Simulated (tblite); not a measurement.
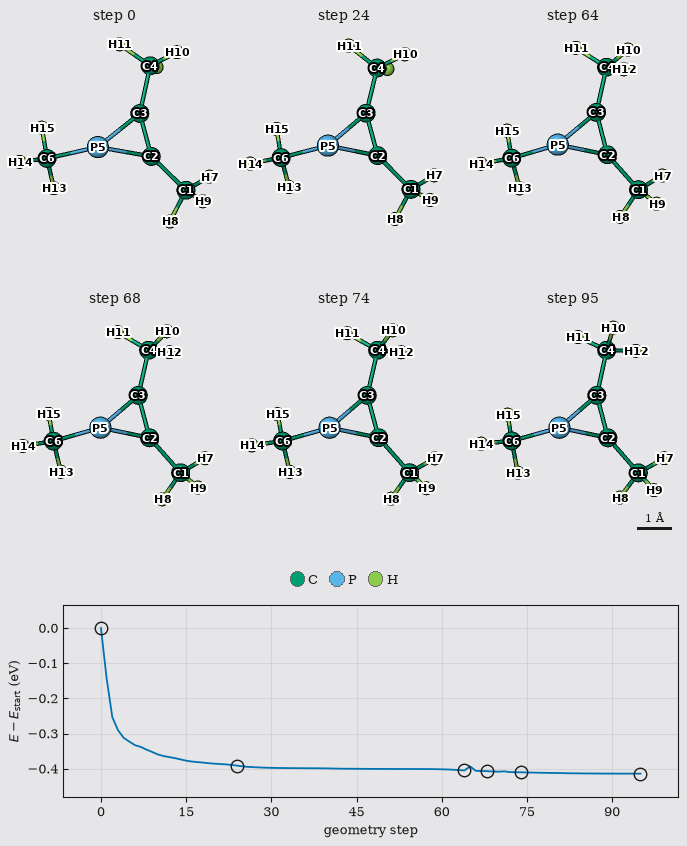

Frames of a relaxation of C5H9P, marked on the history of the run. A ball-and-stick model, seen face on.

Method: GFN2-xTB geometry optimisation, gas phase (tblite 0.8.0). 

Describe the path.

Answer. Over 95 geometry steps the energy falls by 0.414 eV. The largest move after the best rigid fit is that of H12, 0.75 Å. Largest moves by element: H 0.75 Å, P 0.27 Å, C 0.24 Å. Some distances before and after: C3–C4 1.526 → 1.471 Å, C1–C2 1.500 → 1.471 Å, C1–H9 1.119 → 1.090 Å, C2–C3 1.329 → 1.309 Å. Among the angles between lasting bonds that change: C2–P5–C6 113.7° → 100.9°, C3–P5–C6 111.7° → 101.3°, H10–C4–H12 116.5° → 109.2°. Groups turn about C3–C4 by about 50°. From step 0 to 24: P and H atoms move most (0.19 Å), energy −0.391 eV. From step 24 to 64: H10 moves most (0.26 Å), energy −0.014 eV. From step 64 to 68: H atoms move most (0.12 Å), energy −0.002 eV. From step 68 to 74: H atoms move most (0.11 Å), energy −0.003 eV. From step 74 to 95: H10 moves most (0.26 Å), energy −0.004 eV.

```csv
step,"E − E(0), eV"
0,0.0000
1,-0.1428
2,-0.2532
3,-0.2905
4,-0.3120
5,-0.3229
6,-0.3330
7,-0.3379
8,-0.3455
9,-0.3521
10,-0.3592
14,-0.3734
19,-0.3842
23,-0.3891
28,-0.3964
32,-0.3980
37,-0.3986
41,-0.3994
46,-0.4002
50,-0.4006
55,-0.4008
59,-0.4012
64,-0.4049
68,-0.4069
73,-0.4099
77,-0.4113
82,-0.4127
86,-0.4135
91,-0.4139
95,-0.4140
```

The GFN2-xTB geometry optimisation behind this (15 atoms in its input) needed 0.44 s on one thread of Intel Xeon Platinum 8581C, with a peak memory of 0.18 GiB. The host was shared with other jobs.
